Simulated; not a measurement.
Geometry relaxation, with input and output: Ca₃₁AlS₃₂ (charge −1) (part 1 of 2)

- system: Ca₃₁AlS₃₂ (defect cell, 64 atoms in the cell, total charge −1)
- method: DFT, PBEsol, PAW, plane waves

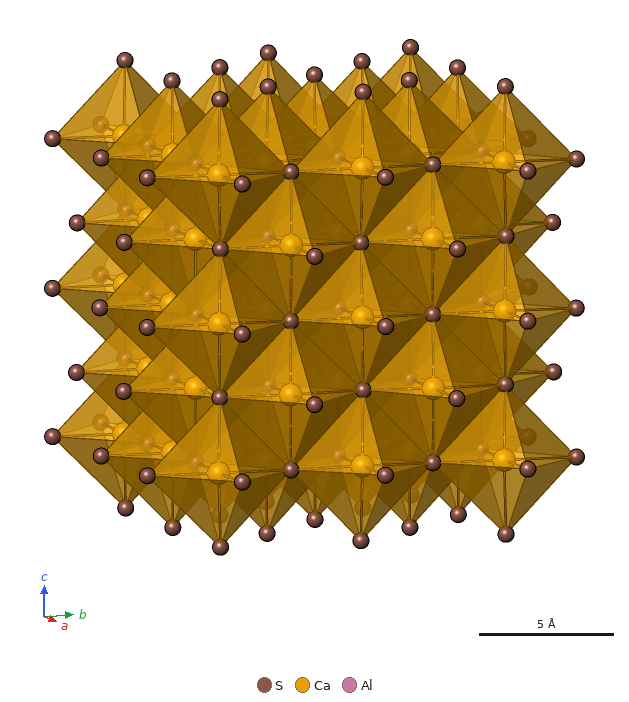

Figure 1. The structure as given in the input (polyhedral view of the cell of the calculation, seen slightly off an axis; polyhedra are completed across the faces of the cell).

Input file
```yaml
crystal:
  lattice:
    - [11.266438, 0.000000, 0.000000]
    - [0.000000, 11.266438, 0.000000]
    - [0.000000, 0.000000, 11.266438]
  atoms:
    - { symbol: S, position: [0.249085, 0.997825, 0.000715] }
    - { symbol: S, position: [0.250198, 0.997208, 0.497196] }
    - { symbol: S, position: [0.246455, 0.499778, 0.001384] }
    - { symbol: S, position: [0.250810, 0.499540, 0.501137] }
    - { symbol: S, position: [0.747696, 0.000601, 0.003405] }
    - { symbol: S, position: [0.751463, 0.999962, 0.498948] }
    - { symbol: S, position: [0.748657, 0.498043, 0.003657] }
    - { symbol: S, position: [0.751400, 0.499654, 0.499221] }
    - { symbol: S, position: [0.998938, 0.251144, 0.997290] }
    - { symbol: S, position: [0.002901, 0.249119, 0.497361] }
    - { symbol: S, position: [0.998669, 0.748551, 0.999714] }
    - { symbol: S, position: [0.997136, 0.748660, 0.497286] }
    - { symbol: S, position: [0.496201, 0.248499, 0.999285] }
    - { symbol: S, position: [0.499743, 0.251308, 0.502913] }
    - { symbol: S, position: [0.500816, 0.752169, 0.000444] }
    - { symbol: S, position: [0.499702, 0.747557, 0.498006] }
    - { symbol: S, position: [0.998170, 0.002300, 0.251007] }
    - { symbol: S, position: [0.000939, 0.003752, 0.749283] }
    - { symbol: S, position: [0.998418, 0.504145, 0.254248] }
    - { symbol: S, position: [0.998293, 0.496511, 0.749316] }
    - { symbol: S, position: [0.496690, 0.001171, 0.248088] }
    - { symbol: S, position: [0.499518, 0.003183, 0.749375] }
    - { symbol: S, position: [0.498809, 0.499785, 0.246640] }
    - { symbol: S, position: [0.498168, 0.501549, 0.754765] }
    - { symbol: S, position: [0.248475, 0.251226, 0.249094] }
    - { symbol: S, position: [0.250390, 0.251159, 0.747074] }
    - { symbol: S, position: [0.251111, 0.748208, 0.248145] }
    - { symbol: S, position: [0.248868, 0.751642, 0.749809] }
    - { symbol: S, position: [0.750023, 0.253966, 0.250016] }
    - { symbol: S, position: [0.745315, 0.251732, 0.751211] }
    - { symbol: S, position: [0.750707, 0.748018, 0.250210] }
    - { symbol: S, position: [0.749037, 0.750818, 0.750107] }
    - { symbol: Ca, position: [0.999515, 0.997642, 0.998167] }
    - { symbol: Ca, position: [0.999592, 0.999696, 0.499133] }
    - { symbol: Ca, position: [0.003379, 0.499864, 0.001064] }
    - { symbol: Ca, position: [0.999342, 0.501596, 0.499284] }
    - { symbol: Ca, position: [0.501468, 0.002269, 0.000951] }
    - { symbol: Ca, position: [0.499831, 0.997127, 0.500716] }
    - { symbol: Ca, position: [0.499678, 0.502004, 0.002967] }
    - { symbol: Ca, position: [0.250830, 0.248287, 0.997566] }
    - { symbol: Ca, position: [0.247084, 0.249343, 0.497515] }
    - { symbol: Ca, position: [0.249277, 0.752106, 0.001311] }
    - { symbol: Ca, position: [0.249478, 0.747377, 0.500664] }
    - { symbol: Ca, position: [0.751183, 0.247040, 0.997498] }
    - { symbol: Ca, position: [0.749656, 0.249439, 0.500791] }
    - { symbol: Ca, position: [0.750329, 0.749307, 0.001897] }
    - { symbol: Ca, position: [0.750725, 0.748317, 0.498881] }
    - { symbol: Ca, position: [0.250278, 0.999850, 0.250556] }
    - { symbol: Ca, position: [0.251350, 0.001054, 0.752690] }
    - { symbol: Ca, position: [0.248767, 0.499568, 0.245471] }
    - { symbol: Ca, position: [0.253372, 0.499745, 0.751692] }
    - { symbol: Ca, position: [0.749327, 0.000144, 0.250640] }
    - { symbol: Ca, position: [0.747067, 0.999924, 0.750350] }
    - { symbol: Ca, position: [0.747801, 0.501284, 0.249778] }
    - { symbol: Ca, position: [0.750913, 0.501374, 0.749229] }
    - { symbol: Ca, position: [0.000808, 0.249585, 0.250547] }
    - { symbol: Ca, position: [0.002427, 0.251218, 0.751931] }
    - { symbol: Ca, position: [0.002018, 0.749308, 0.250100] }
    - { symbol: Ca, position: [0.999731, 0.748215, 0.752166] }
    - { symbol: Ca, position: [0.501768, 0.249871, 0.251313] }
    - { symbol: Ca, position: [0.502157, 0.250028, 0.749003] }
    - { symbol: Ca, position: [0.497473, 0.749369, 0.252006] }
    - { symbol: Ca, position: [0.498168, 0.748457, 0.751243] }
    - { symbol: Al, position: [0.499190, 0.498714, 0.500151] }
  symmetry: { detect: false }
kpoints:
  mp_grid: { grid: [1, 1, 1], shift: [0.25, 0.25, 0.25] }
hamiltonian:
  xc: pbesol
total_charge: -1
scf:
  occupations: { method: fermi_dirac, width: 0.01 }
relax:
  f_tol: 0.03
  max_steps: 80
  escape_saddle: false
  adjacent_minimum: "off"
output:
  forces: true
  eigenvalues: true
  populations: true
  charged_corrections: { epsilon: 9.3 }
```

Command:
```bash
dft run in.yaml --threads 8 --pin off --max-ram 17100MiB --runs-dir r --events-out ev --progress --plain
```

The program's output
```
Pseudopotentials: kind: paw
Functional definition: PBEsol
  exchange = pbesol_x
  correlation = pbesol_c
Crystal: 64 atoms, lattice volume = 1430.079 Å³
Basis set: ecut = 420 eV, 28017 PW (Γ), exchange–correlation on 160×160×160 points (8 copies of the dense FFT grid, shifted against one another)
Bands: 317, of which v1, the nominal top of the filled ones, is band 253 counted from 1 (252 counted from 0)
Symmetry: 1 space group operations
k-points: 1
Non-local potential: S, projectors of the file, l = 0: 2, l = 1: 2, l = 2: 2
Non-local potential: Ca, projectors of the file, l = 0: 3, l = 1: 2, l = 2: 2
Non-local potential: Al, projectors of the file, l = 0: 2, l = 1: 2, l = 2: 1
PAW form: soft (Blöchl's): semilocal exchange-correlation on the pseudo side does not see the compensation charge
PAW frozen core: S, regenerated for the run's functional, and the local potential with it (the file was generated under x = pbe(κ = 0.804, μ = 0.2195149727645171), c = pbe(β = 0.06672455060314922))
PAW frozen core: Ca, regenerated for the run's functional, and the local potential with it (the file was generated under x = pbe(κ = 0.804, μ = 0.2195149727645171), c = pbe(β = 0.06672455060314922))
PAW frozen core: Al, regenerated for the run's functional, and the local potential with it (the file was generated under x = pbe(κ = 0.804, μ = 0.2195149727645171), c = pbe(β = 0.06672455060314922))
PAW one-centre angular grid: S, 110 points (default); XC on 64 Gauss nodes
PAW one-centre angular grid: Ca, 110 points (default); XC on 64 Gauss nodes
PAW one-centre angular grid: Al, 110 points (default); XC on 64 Gauss nodes
Initial density: superposition of atomic densities (neutral atoms scaled as one to the charged cell's electrons: chi_scale 0, normalization atom), corrected by the library's trained network
Initial wavefunctions: pseudopotential atomic-orbital guess
Functional: x = pbesol(κ = 0.804, μ = 0.12345679012345678), c = pbesol(β = 0.046)
SCF iter   1: F=—  HF=-84576.232831 eV  |F-HF|=—  |Δ(HF+E_count)|=         —  Δρ=6.67e-3  dr2=2.14e0  ethr=1.77e-3  ⟨swp⟩=10.0  Hψ=1534  notcnv=0  defer=47
preconditioner: auto → Resta (q_TF=auto, 2.295 Å⁻¹)  ε∞=4.4  [insulator: Δε(μ)=0.945 eV  Ē_g=8.523 eV  σ=0.010 eV  W_gap=1.00  n_scr=256 (ndim 8)  ℏωp=15.8 eV  f_vac=0.000  D(μ)=0.00/eV (n_scr^D=0)  ε∞_Penn≈4.4]
SCF iter   2: F=—  HF=-84575.742949 eV  |F-HF|=—  |Δ(HF+E_count)|=   4.90e-1  Δρ=3.21e-3  dr2=4.06e-1  ethr=4.23e-4  ⟨swp⟩=2.0  Hψ=385  notcnv=0  defer=58
SCF iter   3: F=—  HF=-84575.625405 eV  |F-HF|=—  |Δ(HF+E_count)|=   1.18e-1  Δρ=8.13e-4  dr2=1.39e-2  ethr=8.02e-5  ⟨swp⟩=3.0  Hψ=370  notcnv=0  defer=58
SCF iter   4: F=—  HF=-84575.624103 eV  |F-HF|=—  |Δ(HF+E_count)|=   1.30e-3  Δρ=2.48e-4  dr2=2.13e-3  ethr=2.74e-6  ⟨swp⟩=5.0  Hψ=525  notcnv=0  defer=55
SCF iter   5: F=—  HF=-84575.624032 eV  |F-HF|=—  |Δ(HF+E_count)|=   7.03e-5  Δρ=8.04e-5  dr2=3.38e-4  ethr=4.21e-7  ⟨swp⟩=2.0  Hψ=419  notcnv=0  defer=55
SCF iter   6: F=-84575.624007 eV  HF=-84575.624010 eV  |F-HF|=2.95e-6  |Δ(HF+E_count)|=   2.21e-5  Δρ=2.25e-5  dr2=1.15e-5  ethr=4.45e-9  ⟨swp⟩=22.0  Hψ=2174  notcnv=0
SCF 1 converged in 6 iterations: F = -84575.624007 eV  dr2 = 1.15e-5
  greatest PAW one-centre occupation: 0.995 electrons in one spin orbital (limit 2), on the Ca atom at site 35 (counted from 0), in its partial waves of l = 0
relax step   1: F+E_penalty+E_count = -84575.62400728 eV  Δ(F+E_penalty+E_count) = +0.000e0 eV  max|allowed force component| = 4.617e-1 eV/Å  Δτ_max = 0.0000 Å  (6 SCF iters, dr2 threshold 2.25e-5 eV, accepted)
Initial density: handed on by an earlier stage of this run
Initial wavefunctions: those handed on with the density
iter 1 solved again at ethr=1.91e-4 eV; its pass at ethr=3.10e-3 eV (dr2=9.66e-1 eV) is discarded
SCF iter   1: F=—  HF=-84575.806325 eV  |F-HF|=—  |Δ(HF+E_count)|=         —  Δρ=6.37e-3  dr2=9.74e-1  ethr=1.91e-4  ⟨swp⟩=1.0  Hψ=1164  notcnv=0  defer=55
preconditioner: auto → Resta (q_TF=auto, 2.295 Å⁻¹)  ε∞=4.5  [insulator: Δε(μ)=0.759 eV  Ē_g=8.480 eV  σ=0.010 eV  W_gap=1.00  n_scr=256 (ndim 8)  ℏωp=15.8 eV  f_vac=0.000  D(μ)=0.00/eV (n_scr^D=0)  ε∞_Penn≈4.5]
SCF iter   2: F=—  HF=-84575.578072 eV  |F-HF|=—  |Δ(HF+E_count)|=   2.28e-1  Δρ=2.96e-3  dr2=1.63e-1  ethr=1.91e-4  ⟨swp⟩=2.0  Hψ=487  notcnv=0  defer=55
SCF iter   3: F=—  HF=-84575.543442 eV  |F-HF|=—  |Δ(HF+E_count)|=   3.46e-2  Δρ=7.30e-4  dr2=8.16e-3  ethr=3.23e-5  ⟨swp⟩=3.0  Hψ=491  notcnv=0  defer=55
SCF iter   4: F=—  HF=-84575.540617 eV  |F-HF|=—  |Δ(HF+E_count)|=   2.83e-3  Δρ=1.18e-4  dr2=2.45e-4  ethr=1.61e-6  ⟨swp⟩=2.0  Hψ=545  notcnv=0  defer=58
SCF iter   5: F=—  HF=-84575.540666 eV  |F-HF|=—  |Δ(HF+E_count)|=   5.00e-5  Δρ=3.17e-5  dr2=1.64e-5  ethr=4.83e-8  ⟨swp⟩=2.0  Hψ=479  notcnv=0  defer=58
SCF iter   6: F=-84575.540672 eV  HF=-84575.540672 eV  |F-HF|=2.79e-7  |Δ(HF+E_count)|=   5.77e-6  Δρ=8.00e-6  dr2=1.03e-6  ethr=2.63e-9  ⟨swp⟩=15.0  Hψ=1643  notcnv=0
SCF 2 converged in 6 iterations: F = -84575.540672 eV  dr2 = 1.03e-6
  greatest PAW one-centre occupation: 0.995 electrons in one spin orbital (limit 2), on the Ca atom at site 32 (counted from 0), in its partial waves of l = 0
relax step   2: F+E_penalty+E_count = -84575.54067199 eV  Δ(F+E_penalty+E_count) = +8.334e-2 eV  max|allowed force component| = 4.460e-1 eV/Å  Δτ_max = 0.1940 Å  (6 SCF iters, dr2 threshold 1.33e-5 eV, rejected (line search))
SCF iter   1: F=—  HF=-84576.008638 eV  |F-HF|=—  |Δ(HF+E_count)|=         —  Δρ=3.75e-3  dr2=2.98e-1  ethr=6.50e-4  ⟨swp⟩=4.0  Hψ=680  notcnv=0  defer=58
preconditioner: auto → Resta (q_TF=auto, 2.295 Å⁻¹)  ε∞=4.4  [insulator: Δε(μ)=0.477 eV  Ē_g=8.502 eV  σ=0.010 eV  W_gap=1.00  n_scr=256 (ndim 8)  ℏωp=15.8 eV  f_vac=0.000  D(μ)=0.00/eV (n_scr^D=0)  ε∞_Penn≈4.4]
SCF iter   2: F=—  HF=-84575.930948 eV  |F-HF|=—  |Δ(HF+E_count)|=   7.77e-2  Δρ=1.72e-3  dr2=4.87e-2  ethr=5.89e-5  ⟨swp⟩=4.0  Hψ=476  notcnv=0  defer=55
SCF iter   3: F=—  HF=-84575.920849 eV  |F-HF|=—  |Δ(HF+E_count)|=   1.01e-2  Δρ=4.14e-4  dr2=2.60e-3  ethr=9.62e-6  ⟨swp⟩=3.0  Hψ=481  notcnv=0  defer=55
SCF iter   4: F=—  HF=-84575.920812 eV  |F-HF|=—  |Δ(HF+E_count)|=   3.74e-5  Δρ=8.69e-5  dr2=1.39e-4  ethr=5.13e-7  ⟨swp⟩=2.0  Hψ=448  notcnv=0  defer=55
SCF iter   5: F=—  HF=-84575.920783 eV  |F-HF|=—  |Δ(HF+E_count)|=   2.89e-5  Δρ=2.66e-5  dr2=1.12e-5  ethr=2.76e-8  ⟨swp⟩=2.0  Hψ=373  notcnv=0  defer=55
SCF iter   6: F=—  HF=-84575.920046 eV  |F-HF|=—  |Δ(HF+E_count)|=   7.37e-4  Δρ=6.48e-6  dr2=8.23e-7  ethr=2.22e-9  ⟨swp⟩=2.0  Hψ=570  notcnv=0  defer=55
SCF iter   7: F=-84575.920047 eV  HF=-84575.920047 eV  |F-HF|=1.25e-8  |Δ(HF+E_count)|=   1.75e-7  Δρ=1.70e-6  dr2=5.78e-8  ethr=1.98e-11  ⟨swp⟩=16.0  Hψ=1607  notcnv=0
SCF 3 converged in 7 iterations: F = -84575.920047 eV  dr2 = 5.78e-8
  greatest PAW one-centre occupation: 0.995 electrons in one spin orbital (limit 2), on the Ca atom at site 38 (counted from 0), in its partial waves of l = 0
relax step   3: F+E_penalty+E_count = -84575.92004662 eV  Δ(F+E_penalty+E_count) = -2.960e-1 eV  max|allowed force component| = 5.216e-2 eV/Å  Δτ_max = 0.0942 Å  (7 SCF iters, accepted)
SCF iter   1: F=—  HF=-84575.925994 eV  |F-HF|=—  |Δ(HF+E_count)|=         —  Δρ=3.13e-4  dr2=2.76e-3  ethr=4.90e-6  ⟨swp⟩=3.0  Hψ=552  notcnv=0  defer=55
preconditioner: auto → Resta (q_TF=auto, 2.295 Å⁻¹)  ε∞=4.4  [insulator: Δε(μ)=0.523 eV  Ē_g=8.500 eV  σ=0.010 eV  W_gap=1.00  n_scr=256 (ndim 8)  ℏωp=15.8 eV  f_vac=0.000  D(μ)=0.00/eV (n_scr^D=0)  ε∞_Penn≈4.4]
SCF iter   2: F=—  HF=-84575.925379 eV  |F-HF|=—  |Δ(HF+E_count)|=   6.15e-4  Δρ=1.60e-4  dr2=6.05e-4  ethr=5.46e-7  ⟨swp⟩=3.0  Hψ=550  notcnv=0  defer=55
SCF iter   3: F=—  HF=-84575.925219 eV  |F-HF|=—  |Δ(HF+E_count)|=   1.60e-4  Δρ=3.51e-5  dr2=2.54e-5  ethr=1.20e-7  ⟨swp⟩=2.0  Hψ=419  notcnv=0  defer=55
SCF iter   4: F=—  HF=-84575.924456 eV  |F-HF|=—  |Δ(HF+E_count)|=   7.63e-4  Δρ=8.33e-6  dr2=1.11e-6  ethr=5.02e-9  ⟨swp⟩=2.0  Hψ=481  notcnv=0  defer=55
SCF iter   5: F=-84575.924456 eV  HF=-84575.924456 eV  |F-HF|=1.32e-8  |Δ(HF+E_count)|=   2.63e-7  Δρ=2.10e-6  dr2=6.96e-8  ethr=1.98e-11  ⟨swp⟩=13.0  Hψ=1444  notcnv=0
SCF 4 converged in 5 iterations: F = -84575.924456 eV  dr2 = 6.96e-8
  greatest PAW one-centre occupation: 0.995 electrons in one spin orbital (limit 2), on the Ca atom at site 37 (counted from 0), in its partial waves of l = 0
relax step   4: F+E_penalty+E_count = -84575.92445629 eV  Δ(F+E_penalty+E_count) = -4.410e-3 eV  max|allowed force component| = 1.807e-2 eV/Å  Δτ_max = 0.0121 Å  (5 SCF iters, accepted)
```

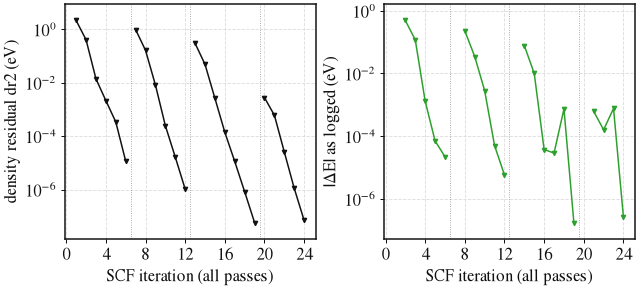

Figure 2. Convergence of the self-consistent field: density residual dr2 and size of the energy change against the SCF iteration. The dotted lines part the SCF passes of the relaxation: geometry steps, rejected trials and re-solves on a re-selected basis. The passes take 6, 6, 7 and 5 iterations.

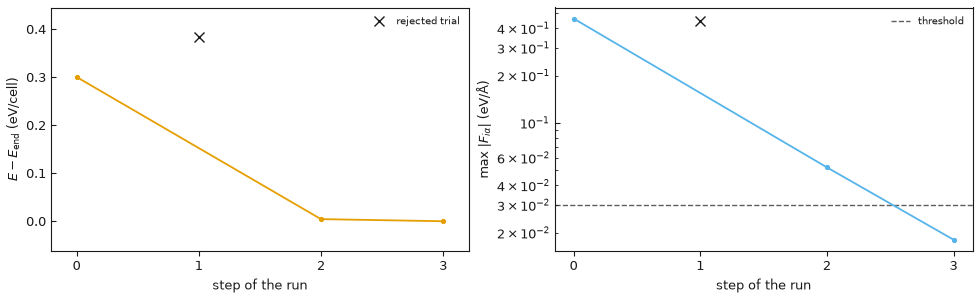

Figure 3. Progress of the relaxation, step by step (the first geometry is step 0 here and step 1 in the log).

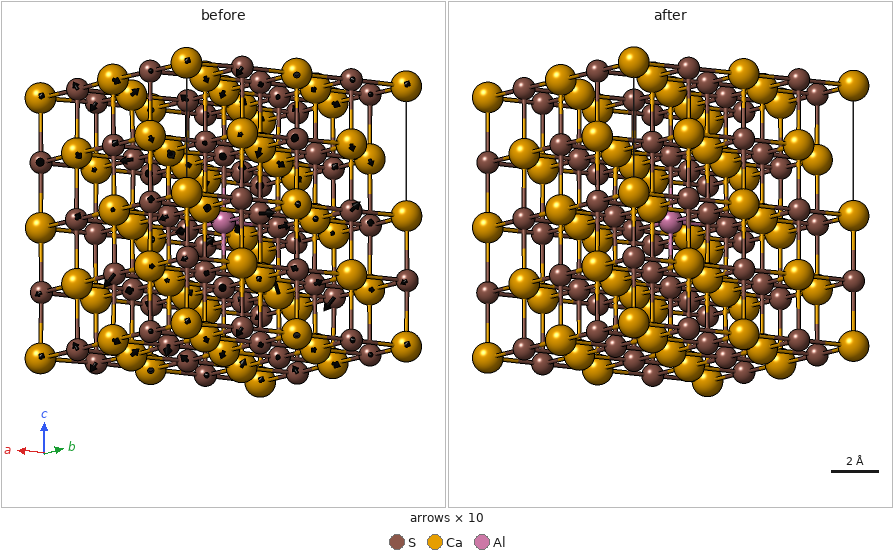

Figure 4. Before (left) and after (right) the relaxation, at one scale (ball-and-stick view of the cell of the calculation, seen at an oblique angle). The black arrows give the displacements, magnified 10 times. After 3 geometry steps the energy has fallen by 0.300 eV per cell of the calculation. The largest force component goes from 0.46 to 0.018 eV/Å. The line search rejected the trial step at point 1 (counted from 0) and went back. The largest move is that of Ca50, 0.097 Å. By element the largest moves are Ca 0.097 Å, S 0.082 Å, Al 0.016 Å. The cell doesn't change. Among the contacts that change: S14–Ca38 2.864 → 2.770 Å, S30–Ca57 2.897 → 2.812 Å, S10–Ca41 2.751 → 2.834 Å, S30–Ca61 2.740 → 2.821 Å. Among the angles that change: Ca35–S19–Ca50 86.9° → 91.2°, S4–Ca50–S23 89.3° → 93.1°, S8–Ca47–S16 90.0° → 93.5°. (Atoms are counted from 1 in the order of the input.)

```
SCF converged after 5 iterations
Free energy (F): -84575.924456 eV
Harris-Foulkes:  -84575.924456 eV  (|F-HF|=1.32e-8)
Internal energy: -84575.924456 eV  (E = F + TS)
E sigma→0 (E₀):  -84575.924456 eV
Fermi energy:    8.538375 eV
--- Per-component energies (eV) ---
  E_band       = -4022.331241
  E_kinetic    = 12122.412574
  E_local      = -25600.355351  (includes V_loc(G=0)·N_el)
  E_nonlocal   = 2924.299238
  E_hartree    = 8441.417869
  E_xc         = -7380.574127
  E_vxc        = -8177.294199  (∫ρ·V_xc dr)
  E_paw        = -45091.195558  (= ΣΔE_a)
  E_vpaw       = -2174.232555  (= ΣTr[D̂ρ^β])
  E_aug_tail   = -0.000145  (compensation charges beyond the density's cutoff)
  E_ewald      = -29997.613098
  E_core_change = 5.684141  (= ΣΔE_core)
  E_smearing   = -0.000000  (= −TS)
  E_closure    = -0.000000  (closes the sum)
  E_deformation_potential = -14.747628  (in the stress; not in F)
  Σ components = -84575.924456   (vs F -84575.924456, Δ=0.00e0)
```

A run of the PBEsol relaxation behind this (64 atoms in its input) took 3.7 s of wall time on one NVIDIA GB200 GPU, with 8 threads of Arm Neoverse V2. The host was shared with other jobs. The program was a development build.
